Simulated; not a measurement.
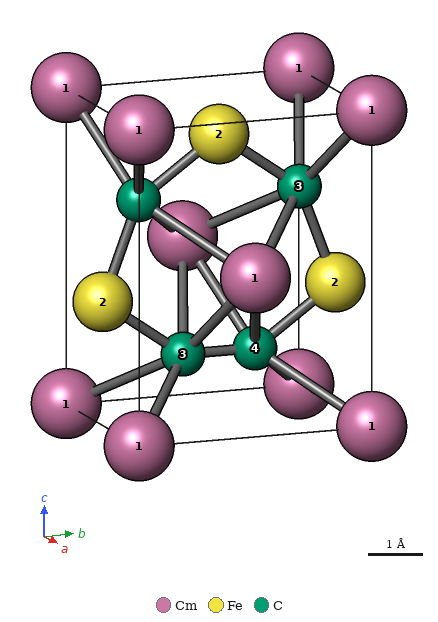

The input geometry (ball-and-stick view of the cell 2 times as large as that of the calculation, set on its symmetry axes, seen slightly off an axis; atoms are numbered from 1 in the order of the input). Near neighbours in the crystal (not all of them lie inside the picture): Cm has 8 C at 2.70 to 2.76 Å; Fe has 4 C at 1.95 to 2.01 Å; C has 1 C at 1.42 Å, 4 Cm at 2.70 to 2.76 Å and 2 Fe at 1.95 to 2.01 Å.

**Geometry relaxation, with input and output: CmFeC₂**

- system: CmFeC₂ (Amm2, 4 atoms in the cell)
- method: DFT PBE, scalar-relativistic, plane waves, PAW

The structure was built on a prototype by a generator; it need not be a known phase. The run did not end well. It belongs to a series of runs on one base structure; here: volume × 1.040. Figures and captions count atoms from 1; the log counts them from 0 in places.

**Input**
```yaml
crystal:
  lattice:
    - [3.7949783947, 0.0, 0.0]
    - [0.0, 2.3051138032, 3.0018383254]
    - [0.0, -2.3051138032, 3.0018383254]
  atoms:
    - { symbol: Cm, position: [0.0, 0.002248541, 0.002248541], spin: 7.07 }
    - { symbol: Fe, position: [0.5, 0.3913601527, 0.3913601527], spin: -0.78 }
    - { symbol: C, position: [0.5, 0.5500867031, 0.859104603] }
    - { symbol: C, position: [0.5, 0.859104603, 0.5500867031] }
basis:
  ecutwfc: 420
  ecutrho_ratio: 4
kpoints:
  mp_grid: { grid: [10, 10, 10] }
hamiltonian:
  xc: pbe
scf:
  occupations: { method: gaussian, width: 0.05 }
output:
  forces: true
  stress: true
  eigenvalues: true
  populations: true
magnetization:
  spin_polarized: true
relax:
  f_tol: 0.01
  max_steps: 40
  cell: { stress_tol: 0.1, fix: [volume] }
```

Hardware: 2 threads of an x86-64 CPU, shared host.

**What the program printed**
```
Cm: projections on atomic orbitals take those of the free atom [Xe 4f14 5d10] 5f7 6s2 6p6 6d1 7s2, of charge +0.00 (hamiltonian.pseudopotentials.projection_atoms); the dataset's partial waves leave at most 1.5e-4 of an orbital's norm unspanned inside its sphere
Engine: dft, x86_64-unknown-linux-gnu
Pseudopotentials: kind: paw
Pseudopotential: Cm, paw, valence charge 18, recommended cutoff 420 eV (normal), Cm.paw
Pseudopotential: Fe, paw, valence charge 16, recommended cutoff 420 eV (normal), Fe.paw
Pseudopotential: C, paw, valence charge 4, recommended cutoff 420 eV (normal), C.paw
Functional definition: PBE
  parameter kappa = 0.804
  parameter beta = 0.06672455060314922
  exchange = pbe_x(kappa = kappa, mu = beta*pi^2/3)
  correlation = pbe_c(beta = beta)
Crystal: 4 atoms, lattice volume = 52.519 Å³
Basis set: ecut = 420 eV, 1005 PW (Γ), exchange–correlation on 54×54×54 points (8 copies of the dense FFT grid, shifted against one another)
Bands: 30, of which v1, the nominal top of the filled ones, is band 21 counted from 1 (20 counted from 0)
Symmetry: 4 space group operations
Space group: Amm2 (ITA 38), of the structure as read, at distance tolerance 3.7e-5 Å
Magnetic group: BNS 38.187 (UNI 285), of the structure as read, at distance tolerance 3.7e-5 Å
k-points: 186 of 1000 (time reversal used)
Non-local potential: Cm, projectors of the file, l = 0: 3, l = 1: 2, l = 2: 2, l = 3: 3
Non-local potential: Fe, projectors of the file, l = 0: 3, l = 1: 2, l = 2: 3, l = 3: 1
Non-local potential: C, projectors of the file, l = 0: 2, l = 1: 2, l = 2: 1
PAW form: soft (Blöchl's): semilocal exchange-correlation on the pseudo side does not see the compensation charge
PAW one-centre angular grid: Cm, 590 points (default); XC on 64 Gauss nodes
PAW one-centre angular grid: Fe, 590 points (default); XC on 64 Gauss nodes
PAW one-centre angular grid: C, 110 points (default); XC on 64 Gauss nodes
Initial density: superposition of atomic densities (chi_scale 0.1, normalization cell, long waves kept (reshape's long-wave potential 0.00 eV rms))
Starting moments: Σ|m| = 7.85 μB on 2 of 4 sites
Initial wavefunctions: pseudopotential atomic-orbital guess
Functional: x = pbe(κ = 0.804, μ = 0.2195149727645171), c = pbe(β = 0.06672455060314922)
SCF iter   1: F=—  HF=-21180.171051 eV  |F-HF|=—  |Δ(HF+E_count)|=         —  Δρ=9.40e-2 (↑9.40e-2 ↓9.04e-2)  dr2=1.61e1  dr2_m=2.87e-2  M=5.953 μB ∫|m|=7.672 μB  β_m=0.30  ethr=3.10e-3  ⟨swp⟩=4.5  Hψ=36794  notcnv=0
Mixer restart at iter 1: flushing history
preconditioner: auto → Kerker (q_TF=auto, 2.629 Å⁻¹)  [metal: Δε(μ)=0.004 eV  Ē_g=10.035 eV  σ=0.050 eV  W_gap=0.04  n_scr=16 (ndim 8)  ℏωp=29.0 eV  f_vac=0.000  D(μ)=2.29/eV (n_scr^D=22)]
spin=Collinear: Kerker preconditioning applied to the charge; magnetization (m = ρ↑ − ρ↓) channel mixes plain (no charge-response kernel on spin).
SCF iter   2: F=—  HF=-21176.179877 eV  |F-HF|=—  |Δ(HF+E_count)|=    3.99e0  Δρ=2.62e-2 (↑2.62e-2 ↓2.29e-2)  dr2=1.19e0  dr2_m=3.74e-2  M=5.942 μB ∫|m|=7.734 μB  β_m=0.33  ethr=3.10e-3  ⟨swp⟩=3.0  Hψ=26018  notcnv=0  defer=721
SCF iter   3: F=—  HF=-21176.220924 eV  |F-HF|=—  |Δ(HF+E_count)|=   4.10e-2  Δρ=1.81e-2 (↑1.43e-2 ↓1.81e-2)  dr2=4.04e-1  dr2_m=2.00e-2  M=5.957 μB ∫|m|=7.758 μB  β_m=0.63  ethr=2.83e-3  ⟨swp⟩=2.0  Hψ=16749  notcnv=0  defer=696
SCF iter   4: F=—  HF=-21177.034159 eV  |F-HF|=—  |Δ(HF+E_count)|=   8.13e-1  Δρ=1.73e-2 (↑1.38e-2 ↓1.73e-2)  dr2=5.56e-1  dr2_m=3.19e-3  M=5.999 μB ∫|m|=7.805 μB  β_m=0.81  ethr=9.61e-4  ⟨swp⟩=2.5  Hψ=19869  notcnv=0  defer=698
SCF iter   5: F=—  HF=-21177.243387 eV  |F-HF|=—  |Δ(HF+E_count)|=   2.09e-1  Δρ=4.23e-3 (↑4.23e-3 ↓3.36e-3)  dr2=2.80e-2  dr2_m=3.70e-4  M=6.021 μB ∫|m|=7.830 μB  β_m=0.84  ethr=9.61e-4  ⟨swp⟩=2.7  Hψ=21304  notcnv=0  defer=692
SCF iter   6: F=—  HF=-21177.238271 eV  |F-HF|=—  |Δ(HF+E_count)|=         —  Δρ=5.94e-3 (↑5.94e-3 ↓1.79e-3)  dr2=2.03e-2  dr2_m=2.80e-3  M=6.000 μB ∫|m|=7.889 μB  β_m=0.84  ethr=6.66e-5  ⟨swp⟩=2.1  Hψ=21890  notcnv=0  defer=697
Mixer restart at iter 6: flushing history
SCF iter   7: F=—  HF=-21177.245003 eV  |F-HF|=—  |Δ(HF+E_count)|=   6.73e-3  Δρ=5.08e-3 (↑2.04e-3 ↓5.08e-3)  dr2=1.73e-2  dr2_m=1.35e-3  M=5.989 μB ∫|m|=7.909 μB  β_m=0.70  ethr=4.83e-5  ⟨swp⟩=2.0  Hψ=21690  notcnv=0  defer=697
SCF iter   8: F=—  HF=-21177.240395 eV  |F-HF|=—  |Δ(HF+E_count)|=   4.61e-3  Δρ=2.29e-3 (↑2.29e-3 ↓6.49e-4)  dr2=3.60e-3  dr2_m=4.03e-4  M=5.988 μB ∫|m|=7.909 μB  β_m=0.73  ethr=4.13e-5  ⟨swp⟩=2.0  Hψ=23601  notcnv=0  defer=710
SCF iter   9: F=—  HF=-21177.240659 eV  |F-HF|=—  |Δ(HF+E_count)|=   2.64e-4  Δρ=7.35e-4 (↑7.35e-4 ↓6.70e-4)  dr2=3.03e-4  dr2_m=1.81e-4  M=5.983 μB ∫|m|=7.921 μB  β_m=0.69  ethr=8.56e-6  ⟨swp⟩=2.3  Hψ=18684  notcnv=0  defer=706
SCF iter  10: F=—  HF=-21177.240612 eV  |F-HF|=—  |Δ(HF+E_count)|=   4.72e-5  Δρ=5.11e-4 (↑1.67e-4 ↓5.11e-4)  dr2=2.04e-4  dr2_m=1.66e-5  M=5.981 μB ∫|m|=7.925 μB  β_m=0.85  ethr=7.21e-7  ⟨swp⟩=2.0  Hψ=18466  notcnv=0  defer=706
SCF iter  11: F=—  HF=-21177.240605 eV  |F-HF|=—  |Δ(HF+E_count)|=   7.16e-6  Δρ=1.19e-4 (↑4.89e-5 ↓1.19e-4)  dr2=1.16e-5  dr2_m=2.21e-6  M=5.980 μB ∫|m|=7.927 μB  β_m=0.92  ethr=4.85e-7  ⟨swp⟩=2.2  Hψ=14844  notcnv=0  defer=706
SCF iter  12: F=—  HF=-21177.240554 eV  |F-HF|=—  |Δ(HF+E_count)|=   5.09e-5  Δρ=1.95e-5 (↑1.43e-5 ↓1.95e-5)  dr2=5.63e-7  dr2_m=9.96e-9  M=5.979 μB ∫|m|=7.929 μB  β_m=0.96  ethr=2.76e-8  ⟨swp⟩=2.4  Hψ=16117  notcnv=0  defer=706
SCF iter  13: F=—  HF=-21177.240554 eV  |F-HF|=—  |Δ(HF+E_count)|=   5.27e-7  Δρ=2.02e-5 (↑1.67e-5 ↓2.02e-5)  dr2=6.35e-7  dr2_m=1.31e-8  M=5.979 μB ∫|m|=7.929 μB  β_m=0.96  ethr=1.34e-9  ⟨swp⟩=2.0  Hψ=17440  notcnv=0  defer=706
SCF iter  14: F=—  HF=-21177.240554 eV  |F-HF|=—  |Δ(HF+E_count)|=   1.65e-8  Δρ=3.32e-6 (↑2.20e-6 ↓3.32e-6)  dr2=1.48e-8  dr2_m=5.80e-10  M=5.979 μB ∫|m|=7.929 μB  β_m=0.96  ethr=1.34e-9  ⟨swp⟩=2.2  Hψ=13971  notcnv=0  defer=706
SCF iter  15: F=-21177.240554 eV  HF=-21177.240554 eV  |F-HF|=3.94e-8  |Δ(HF+E_count)|=   1.84e-9  Δρ=4.31e-6 (↑4.31e-6 ↓4.30e-6)  dr2=4.26e-8  dr2_m=1.15e-10  M=5.979 μB ∫|m|=7.929 μB  ethr=3.53e-11  ⟨swp⟩=7.1  Hψ=41663  notcnv=0
SCF 1 converged in 15 iterations: F = -21177.240554 eV  dr2 = 4.26e-8
  greatest PAW one-centre occupation: 1.000 electrons in one spin orbital (limit 2), on the Fe atom at site 1 (counted from 0), in its partial waves of l = 1
relax step   1: F+E_penalty+E_count = -21177.24055446 eV  Δ(F+E_penalty+E_count) = +0.000e0 eV  max|allowed force component| = 4.787e-1 eV/Å  Δτ_max = 0.0000 Å  P = -6.397 GPa  Ω = 52.519 Å³  fix = [volume]  reactions: volume -6.397 GPa  (15 SCF iters, dr2 threshold 1.00e-7 eV, accepted)
Basis set: ecut = 420 eV, 1021 PW (Γ), exchange–correlation on 54×54×54 points (8 copies of the dense FFT grid, shifted against one another)
Initial density: handed on by an earlier stage of this run
Starting moments: Σ|m| = 7.85 μB on 2 of 4 sites; this step starts from the density that it was given
Initial wavefunctions: those handed on with the density
iter 1 solved again at ethr=3.02e-6 eV; its pass at ethr=3.10e-3 eV (dr2=1.27e-3 eV) is discarded
SCF iter   1: F=—  HF=-21177.246472 eV  |F-HF|=—  |Δ(HF+E_count)|=         —  Δρ=1.98e-3 (↑1.62e-3 ↓1.98e-3)  dr2=1.27e-3  dr2_m=1.22e-3  M=6.001 μB ∫|m|=7.917 μB  β_m=0.65  ethr=3.02e-6  ⟨swp⟩=1.8  Hψ=55829  notcnv=0
preconditioner: auto → Kerker (q_TF=auto, 2.629 Å⁻¹)  [metal: Δε(μ)=0.000 eV  Ē_g=9.685 eV  σ=0.050 eV  W_gap=0.00  n_scr=16 (ndim 8)  ℏωp=29.0 eV  f_vac=0.000  D(μ)=1.25/eV (n_scr^D=6)]
spin=Collinear: Kerker preconditioning applied to the charge; magnetization (m = ρ↑ − ρ↓) channel mixes plain (no charge-response kernel on spin).
SCF iter   2: F=—  HF=-21177.246487 eV  |F-HF|=—  |Δ(HF+E_count)|=   1.42e-5  Δρ=9.58e-4 (↑9.58e-4 ↓6.89e-4)  dr2=2.04e-4  dr2_m=2.60e-4  M=6.003 μB ∫|m|=7.913 μB  β_m=0.65  ethr=3.02e-6  ⟨swp⟩=2.0  Hψ=17818  notcnv=0
SCF iter   3: F=—  HF=-21177.246703 eV  |F-HF|=—  |Δ(HF+E_count)|=   2.16e-4  Δρ=6.26e-4 (↑3.71e-4 ↓6.26e-4)  dr2=5.14e-5  dr2_m=1.09e-4  M=6.007 μB ∫|m|=7.905 μB  β_m=0.70  ethr=4.86e-7  ⟨swp⟩=2.0  Hψ=19416  notcnv=0
SCF iter   4: F=—  HF=-21177.246687 eV  |F-HF|=—  |Δ(HF+E_count)|=   1.60e-5  Δρ=3.21e-4 (↑3.21e-4 ↓7.62e-5)  dr2=5.74e-5  dr2_m=1.58e-5  M=6.008 μB ∫|m|=7.902 μB  β_m=0.85  ethr=1.22e-7  ⟨swp⟩=2.0  Hψ=18990  notcnv=0
```

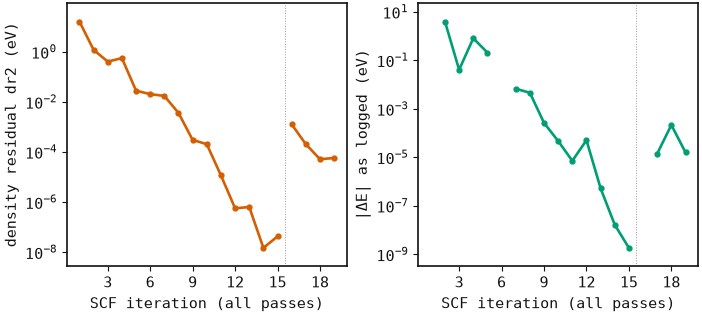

Convergence of the self-consistent field: density residual dr2 and size of the energy change against the SCF iteration. Dotted lines part the SCF passes that the log prints in full.

```
Step cancelled. What follows is not a result of the run: it is the report of the last solve that finished, which converged after 15 SCF iterations.
Magnetization: 5.9794 μB (23.9897 up, 18.0103 down)
Absolute magnetization: 7.9290 μB (∫|ρ↑−ρ↓|, with the PAW one-centre terms)
Spin contamination: 0.8656 ħ² per cell (⟨S²⟩ above its minimum at these occupations)
Per-site moments (μB) at R_I (Å): [(6.481318027339699, 1.114611170346924), (-0.8198183416127637, 0.8035011029461352), (-0.007444022880594474, 0.5876651768586773), (-0.007444022880594314, 0.5876651768586773)]
Free energy (F): -21177.240554 eV
Harris-Foulkes:  -21177.240554 eV  (|F-HF|=3.94e-8)
Internal energy: -21177.238962 eV  (E = F + TS)
E sigma→0 (E₀):  -21177.239758 eV
Entropy (-TS):   -0.001593 eV (-0.398 meV/atom)
Fermi energy:    15.554549 eV
--- Per-component energies (eV) ---
  E_band       = -162.463961
  E_kinetic    = 887.648373
  E_local      = -4398.584549  (includes V_loc(G=0)·N_el)
  E_nonlocal   = 1048.478263
  E_hartree    = 1774.742700
  E_xc         = -391.390652
  E_vxc        = -465.006348  (∫ρ·V_xc dr)
  E_paw        = -15466.941205  (= ΣΔE_a)
  E_vpaw       = -784.495797  (= ΣTr[D̂ρ^β])
  E_aug_tail   = 0.000832  (compensation charges beyond the density's cutoff)
  E_ewald      = -4631.192723
  E_smearing   = -0.001593  (= −TS)
  E_closure    = 0.000000  (closes the sum)
  Σ components = -21177.240554   (vs F -21177.240554, Δ=0.00e0)
--- Forces (eV/Å), atoms counted from 1 ---
  atom   1  Cm     0.00000000     0.00000000    -0.00985050
  atom   2  Fe     0.00000000     0.00000000     0.05002244
  atom   3  C      0.00000000     0.47867183    -0.02010836
  atom   4  C      0.00000000    -0.47867183    -0.02010836
  max |Σ_I F_I| component: 4.48e-5 eV/Å
--- Stress (GPa, compression-positive) ---
       -4.343693       0.000000       0.000000
        0.000000      -8.533126       0.000000
        0.000000       0.000000      -6.313047
  P = ⅓ Tr σ = -6.3966 GPa (-63.966 kbar)
--- Band table (eV; the first three rows and the last of 372) ---
  k-point 0 ↑: bands = ["-70.7162", "-36.9428", "-36.8701", "-36.6435", "-35.8130", "-5.7274", "-5.7092", "-5.6966", "0.4620", "7.6326", "9.4723", "10.9829", "11.6642", "12.5698", "12.5804", "12.6555", "13.0153", "13.1058", "13.1174", "13.6268", "13.6471", "14.8358", "15.0081", "15.2831", "16.2838", "17.0072", "17.6612", "17.9776", "19.5167", "19.9829"]
  k-point 1 ↑: bands = ["-70.7162", "-36.9430", "-36.8703", "-36.6435", "-35.8119", "-5.7539", "-5.7223", "-5.7001", "0.5322", "7.5276", "9.5468", "11.0684", "11.5879", "12.5610", "12.6077", "12.6890", "13.0206", "13.1038", "13.1488", "13.6165", "13.6552", "14.8262", "14.8275", "15.2236", "16.1564", "16.9855", "17.8683", "18.0437", "19.6162", "19.9680"]
  k-point 2 ↑: bands = ["-70.7162", "-36.9434", "-36.8710", "-36.6434", "-35.8091", "-5.8794", "-5.7090", "-5.6968", "0.7162", "7.2702", "9.7515", "11.2471", "11.3978", "12.5382", "12.6778", "12.7560", "13.0256", "13.0814", "13.2302", "13.5246", "13.7464", "14.4263", "14.8801", "15.0502", "15.9612", "16.9696", "18.1524", "18.2095", "19.8482", "19.9234"]
  k-point 185 ↓: bands = ["-71.7264", "-38.0803", "-37.7600", "-37.5800", "-32.0961", "-3.5279", "-3.5262", "-3.2764", "1.1663", "7.7301", "9.1675", "10.8658", "11.6067", "12.9076", "13.5760", "14.4543", "14.7759", "14.9238", "15.9169", "16.5098", "16.7108", "16.8117", "16.8122", "16.9743", "16.9954", "17.1238", "18.9603", "20.7782", "22.8892", "22.9803"]
End of that report.
Error: SIGTERM received: cancelled by the caller after 4 completed SCF iterations
```

**What the run reported**

- outcome: stopped at the time limit
- space group (tolerance 0.01 Å): Amm2 (38)
- wall time: 2.1 min (CPU time 4 min)
- peak memory: 0.83 GiB

**Diagnosis**

The run was cut off by its time limit, so the output is incomplete.
